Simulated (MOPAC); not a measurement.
## Geometry relaxation, with input and output: AlNH₂F (part 1 of 2)

- system: AlNH₂F, multiplicity 2, SMILES [NH2][Al][F]
- method: PM6, unrestricted (MOPAC 23.2.5)

The atoms were displaced at random from an optimised geometry.

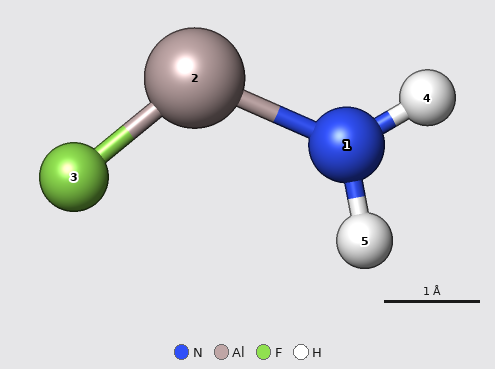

Figure 1. The input geometry (ball-and-stick view, seen on its broad side; atoms are numbered from 1 in the order of the input). Sticks mark near contacts. Bond lengths as drawn: Al–F 1.65 Å, Al–N 1.76 Å and H–N 0.99 to 1.02 Å.

Input (mol.mop):
```
PM6 DOUBLET CYCLES=300 CHARGE=0 DISP MULLIK PRECISE GNORM=0.05 THREADS=1 AUX(PRECISION=6)
AlFH2N charge 0

N     -0.374059     0.504099    -0.250695
Al     0.630726    -0.282984     0.956470
F      1.217018    -1.781578     0.589570
H     -0.807930     1.393391    -0.165252
H     -0.614206     0.092968    -1.157740
```

Run as:
```bash
mopac mol.mop
```

Log:
```
MOPAC v23.2.5
PM6 CALCULATION RESULTS

 *  PM6        - The PM6 Hamiltonian to be used
 *  DOUBLET    - SPIN STATE DEFINED AS A DOUBLET
 *
 *
 *
 *                 CHARGE ON SYSTEM = 0
 *
 *
 *
 *  PRECISE    - TIGHTER CRITERIA TO BE USED
 *  THREADS=1  - MULTI-THREADING NOT USED
 *  CYCLES=    - DO A MAXIMUM OF 300 STEPS
 *  GNORM      - EXIT WHEN GRADIENT NORM DROPS BELOW 0.050
 *  AUX        - OUTPUT AUXILIARY INFORMATION
 *  DISP       - PRINT DISPERSION AND HYDROGEN BOND ENERGIES
 *  MULLIK     - THE MULLIKEN ANALYSIS TO BE PERFORMED
PM6 DOUBLET CYCLES=300 CHARGE=0 DISP MULLIK PRECISE GNORM=0.05 THREADS=1 AUX(PRECISION=6)
 AlFH2N charge 0

   ATOM   CHEMICAL          X               Y               Z
  NUMBER   SYMBOL      (ANGSTROMS)     (ANGSTROMS)     (ANGSTROMS)

     1       N         -0.37405900  *   0.50409900  *  -0.25069500  *
     2      Al          0.63072600  *  -0.28298400  *   0.95647000  *
     3       F          1.21701800  *  -1.78157800  *   0.58957000  *
     4       H         -0.80793000  *   1.39339100  *  -0.16525200  *
     5       H         -0.61420600  *   0.09296800  *  -1.15774000  *

          CARTESIAN COORDINATES

    NO.       ATOM           X           Y           Z

     1         N         -0.3741      0.5041     -0.2507
     2        Al          0.6307     -0.2830      0.9565
     3         F          1.2170     -1.7816      0.5896
     4         H         -0.8079      1.3934     -0.1653
     5         H         -0.6142      0.0930     -1.1577

           Empirical Formula: H2 N Al F  =     5 atoms

      MOLECULAR POINT GROUP   :   Cs

 DOUBLET STATE CALCULATION

          UHF CALCULATION, NO. OF ALPHA ELECTRONS =    9
                           NO. OF BETA  ELECTRONS =    8

          Geometry optimization using EF

          DIAGONAL MATRIX USED AS START HESSIAN
```

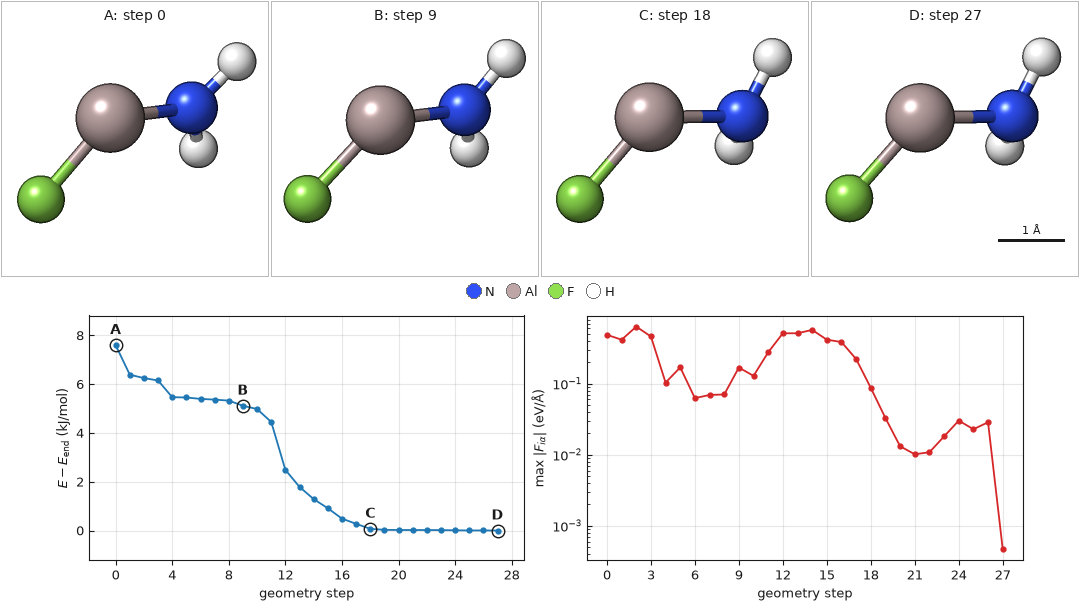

Figure 2. Frames of the relaxation (ball-and-stick view, seen at a tilt) above the curves, on which the letters mark them (steps are counted from 0).

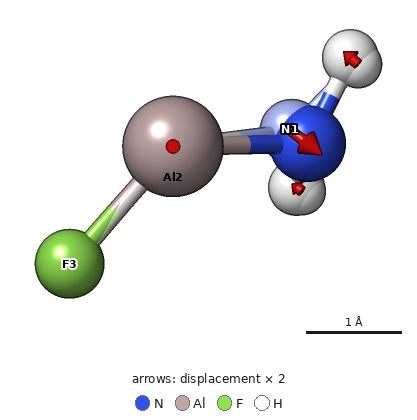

Figure 3. Start (faint) and end (solid) with the displacements as red arrows, magnified 2 times (ball-and-stick view, seen at a tilt). The two geometries are laid on each other by the best rigid fit. N1 moves most after the best rigid fit: 0.23 Å. Largest moves by element: N 0.23 Å, H 0.11 Å, Al 0.06 Å, F 0.03 Å. Among the contacts that change: N1–H4 0.993 → 1.023 Å, N1–Al2 1.757 → 1.780 Å. Among the angles that change: Al2–N1–H4 126.3° → 117.1°, Al2–N1–H5 124.2° → 116.0°, N1–Al2–F3 117.2° → 120.4°. Over 27 geometry steps the energy falls by 7.60 kJ/mol. The largest force component goes from 0.49 to 0.00047 eV/Å. (Atoms are counted from 1 in the order of the input.)

```
 CYCLE:     1 TIME:   0.004 TIME LEFT:  2.00D  GRAD.:    21.949 HEAT: -58.79052
 CYCLE:     2 TIME:   0.008 TIME LEFT:  2.00D  GRAD.:    17.131 HEAT: -59.07994
 CYCLE:     3 TIME:   0.004 TIME LEFT:  2.00D  GRAD.:    24.129 HEAT: -59.11302
 CYCLE:     4 TIME:   0.004 TIME LEFT:  2.00D  GRAD.:    20.722 HEAT: -59.13660
 CYCLE:     5 TIME:   0.000 TIME LEFT:  2.00D  GRAD.:     5.167 HEAT: -59.30017
 CYCLE:     6 TIME:   0.004 TIME LEFT:  2.00D  GRAD.:     6.376 HEAT: -59.30308
 CYCLE:     7 TIME:   0.004 TIME LEFT:  2.00D  GRAD.:     3.283 HEAT: -59.31695
 CYCLE:     8 TIME:   0.000 TIME LEFT:  2.00D  GRAD.:     2.982 HEAT: -59.32386
 CYCLE:     9 TIME:   0.004 TIME LEFT:  2.00D  GRAD.:     2.562 HEAT: -59.33391
 CYCLE:    10 TIME:   0.004 TIME LEFT:  2.00D  GRAD.:     7.472 HEAT: -59.38416
 CYCLE:    11 TIME:   0.004 TIME LEFT:  2.00D  GRAD.:     5.429 HEAT: -59.41642
 CYCLE:    12 TIME:   0.000 TIME LEFT:  2.00D  GRAD.:     8.509 HEAT: -59.54287
 CYCLE:    13 TIME:   0.004 TIME LEFT:  2.00D  GRAD.:    21.408 HEAT: -60.01216
 CYCLE:    14 TIME:   0.012 TIME LEFT:  2.00D  GRAD.:    21.239 HEAT: -60.17896
 CYCLE:    15 TIME:   0.008 TIME LEFT:  2.00D  GRAD.:    23.399 HEAT: -60.29862
 CYCLE:    16 TIME:   0.000 TIME LEFT:  2.00D  GRAD.:    16.691 HEAT: -60.38808
 CYCLE:    17 TIME:   0.004 TIME LEFT:  2.00D  GRAD.:    15.744 HEAT: -60.48971
 CYCLE:    18 TIME:   0.004 TIME LEFT:  2.00D  GRAD.:    11.240 HEAT: -60.54067
 CYCLE:    19 TIME:   0.004 TIME LEFT:  2.00D  GRAD.:     3.689 HEAT: -60.58974
 CYCLE:    20 TIME:   0.000 TIME LEFT:  2.00D  GRAD.:     1.507 HEAT: -60.59976
 CYCLE:    21 TIME:   0.004 TIME LEFT:  2.00D  GRAD.:     0.571 HEAT: -60.60124
 CYCLE:    22 TIME:   0.004 TIME LEFT:  2.00D  GRAD.:     0.436 HEAT: -60.60153
 CYCLE:    23 TIME:   0.000 TIME LEFT:  2.00D  GRAD.:     0.571 HEAT: -60.60176
 CYCLE:    24 TIME:   0.004 TIME LEFT:  2.00D  GRAD.:     1.045 HEAT: -60.60252
 CYCLE:    25 TIME:   0.004 TIME LEFT:  2.00D  GRAD.:     1.667 HEAT: -60.60406
 CYCLE:    26 TIME:   0.004 TIME LEFT:  2.00D  GRAD.:     1.183 HEAT: -60.60609
 CYCLE:    27 TIME:   0.004 TIME LEFT:  2.00D  GRAD.:     1.599 HEAT: -60.60555
 CYCLE:    28 TIME:   0.004 TIME LEFT:  2.00D  GRAD.:     0.015 HEAT: -60.60678

     GRADIENT =  0.01519 IS LESS THAN CUTOFF =  0.05000

 -------------------------------------------------------------------------------
 PM6 DOUBLET CYCLES=300 CHARGE=0 DISP MULLIK PRECISE GNORM=0.05 THREADS=1 AUX(PRECISION=6)
 AlFH2N charge 0

     GEOMETRY OPTIMISED USING EIGENVECTOR FOLLOWING (EF).
     SCF FIELD WAS ACHIEVED

                              PM6 CALCULATION

          FINAL HEAT OF FORMATION =        -60.60678 KCAL/MOL =    -253.57876 KJ/MOL

          TOTAL ENERGY            =     -16833.69594 KCAL/MOL = ELECTRONIC ENERGY + CORE-CORE REPULSION
          ENERGY OF ATOMS         =      16773.08916 KCAL/MOL
                              SUM =        -60.60678 KCAL/MOL
          DISPERSION ENERGY       =          0.00000 KCAL/MOL
                              SUM =        -60.60678 KCAL/MOL = FINAL HEAT OF FORMATION

          TOTAL ENERGY            =       -729.97815 EV
          ELECTRONIC ENERGY       =      -1322.48801 EV
          CORE-CORE REPULSION     =        592.50987 EV
          COSMO AREA              =         93.07 SQUARE ANGSTROMS
          COSMO VOLUME            =         78.45 CUBIC ANGSTROMS

          GRADIENT NORM           =          0.01519          =       0.00679 PER ATOM
          IONIZATION POTENTIAL    =          8.064336 EV
          ALPHA SOMO LUMO (EV)    =         -8.064  1.485
          BETA  SOMO LUMO (EV)    =        -10.023 -0.451
          NO. OF ALPHA ELECTRONS  =          9
          NO. OF BETA  ELECTRONS  =          8
          MOLECULAR WEIGHT        =         62.0024         POINT GROUP:  C1

          MOLECULAR DIMENSIONS (Angstroms)

            Atom       Atom       Distance
            H     4    F     3     3.84000
            H     5   Al     2     2.00220
            N     1    F     3     0.31684

          SCF CALCULATIONS        =         33

          WALL-CLOCK TIME         =      0.113 SECONDS
          COMPUTATION TIME        =      0.110 SECONDS

   ATOM   CHEMICAL          X               Y               Z
  NUMBER   SYMBOL      (ANGSTROMS)     (ANGSTROMS)     (ANGSTROMS)

     1       N         -0.28259193  *   0.58665786  *  -0.32733341  *
     2      Al          0.59950672  *  -0.30446528  *   0.93629864  *
     3       F          1.23634588  *  -1.79053206  *   0.61724869  *
     4       H         -0.92969087  *   1.31595659  *  -0.01803553  *
     5       H         -0.75580729  *   0.01265347  *  -1.03506306  *

                             CARTESIAN COORDINATES

   1    N       -0.282591930     0.586657863    -0.327333407
   2   Al        0.599506723    -0.304465284     0.936298637
   3    F        1.236345879    -1.790532062     0.617248687
   4    H       -0.929690865     1.315956595    -0.018035529
   5    H       -0.755807287     0.012653469    -1.035063060

           Empirical Formula: H2 N Al F  =     5 atoms

      MOLECULAR POINT GROUP   :   C1

          ALPHA EIGENVALUES
 -38.58522 -30.05293 -16.55397 -15.46300 -14.48177 -14.22667 -13.85400 -10.38459
  -8.06434   1.48488   3.27213   4.11701   6.56475   6.90103  99.65669  99.68911
 101.45752 101.70471 102.27611

           BETA EIGENVALUES
 -38.42800 -29.83036 -16.47099 -15.31527 -14.44452 -14.37130 -13.92168 -10.02304
  -0.45118   1.81022   3.61540   4.35383   6.76246   7.01892 102.67066 102.81512
 103.40143 104.80834 105.03859

              NET ATOMIC CHARGES AND DIPOLE CONTRIBUTIONS

  ATOM NO.   TYPE          CHARGE      No. of ELECS.   s-Pop       p-Pop       d-Pop
    1          N          -0.666965        5.6670     1.57367     4.09329
    2         Al           0.607497        2.3925     1.14216     1.20520     0.04514
    3          F          -0.411792        7.4118     1.96655     5.44524
    4          H           0.234887        0.7651     0.76511
    5          H           0.236373        0.7636     0.76363
 DIPOLE           X         Y         Z       TOTAL
 POINT-CHG.    -1.698     2.273     1.364     3.148
 HYBRID        -0.679    -0.586    -0.400     0.982
 SUM           -2.376     1.687     0.964     3.070

          ATOMIC ORBITAL ELECTRON POPULATIONS

     Atom    s        px        py        pz      x^2-y^2     xz        z^2       yz        xy
    1  N   1.57367   1.44988   1.30969   1.33373
    2 Al   1.14216   0.29220   0.40890   0.50410   0.00839   0.00779   0.00827   0.01066   0.01004
    3  F   1.96655   1.89254   1.60692   1.94578
    4  H   0.76511
    5  H   0.76363

                    (SZ)    =    0.500000
                    (S**2)  =    0.755536

          ATOMIC ORBITAL SPIN POPULATIONS

    Atom   Total    s     px     py     pz   x^2-y^2  xz     z^2    yz     xy
         Atomic
    1  N  0.1401  0.009  0.009  0.039  0.084
    2 Al  0.7765  0.425 -0.002  0.037  0.317 -0.000 -0.000 -0.000 -0.000  0.000
    3  F  0.0758  0.000  0.003  0.052  0.020
    4  H -0.0057 -0.006
    5  H  0.0133  0.013

           MULLIKEN POPULATION ANALYSIS

        MULLIKEN POPULATIONS AND CHARGES

      NO.  ATOM   POPULATION      CHARGE
        1    N     5.991530     -0.991530
        2   Al     2.063398      0.936602
        3    F     7.487942     -0.487942
        4    H     0.729164      0.270836
        5    H     0.727967      0.272033

 *                    *
 * JOB ENDED NORMALLY *
 *                    *

 TOTAL JOB TIME:             0.11 SECONDS

 == MOPAC DONE ==
```

Trajectory as extended XYZ (Å, eV, eV/Å), 28 frames, from step=0 to step=27:
```
5
Properties=species:S:1:pos:R:3:forces:R:3 step=0 energy=-2.54940
N    -0.3741    0.5041   -0.2507   -0.0206  -0.2768  -0.3748
Al    0.6307   -0.2830    0.9565   -0.1486  -0.0703  -0.3463
F     1.2170   -1.7816    0.5896    0.0365   0.0536   0.1181
H    -0.8079    1.3934   -0.1653   -0.0996   0.4883   0.3260
H    -0.6142    0.0930   -1.1577    0.2323  -0.1948   0.2770
5
Properties=species:S:1:pos:R:3:forces:R:3 step=1 energy=-2.56195
N    -0.3728    0.5013   -0.2577   -0.0517   0.4163   0.2631
Al    0.6284   -0.2859    0.9506   -0.1731   0.1069  -0.2062
F     1.2179   -1.7788    0.5936    0.1186  -0.1614   0.0623
H    -0.8093    1.4100   -0.1433    0.0969  -0.0702   0.1304
H    -0.6093    0.0897   -1.1410    0.0093  -0.2916  -0.2496
5
Properties=species:S:1:pos:R:3:forces:R:3 step=2 energy=-2.56338
N    -0.3718    0.5105   -0.2486   -0.4235   0.2711  -0.6366
Al    0.6207   -0.2887    0.9290    0.1808  -0.0192   0.3882
F     1.2248   -1.7822    0.6073    0.1237  -0.2461  -0.0218
H    -0.8089    1.4206   -0.1127    0.0810  -0.1932  -0.0379
H    -0.6033    0.0742   -1.1530    0.0380   0.1873   0.3080
5
Properties=species:S:1:pos:R:3:forces:R:3 step=3 energy=-2.56441
N    -0.3804    0.5231   -0.2636    0.4622  -0.4430   0.2822
Al    0.6225   -0.2870    0.9362   -0.0496  -0.1855  -0.2407
F     1.2299   -1.7923    0.6073   -0.0824   0.2598   0.0848
H    -0.8076    1.4134   -0.1022   -0.2017   0.1974  -0.1274
H    -0.6039    0.0692   -1.1450   -0.1285   0.1712   0.0012
```
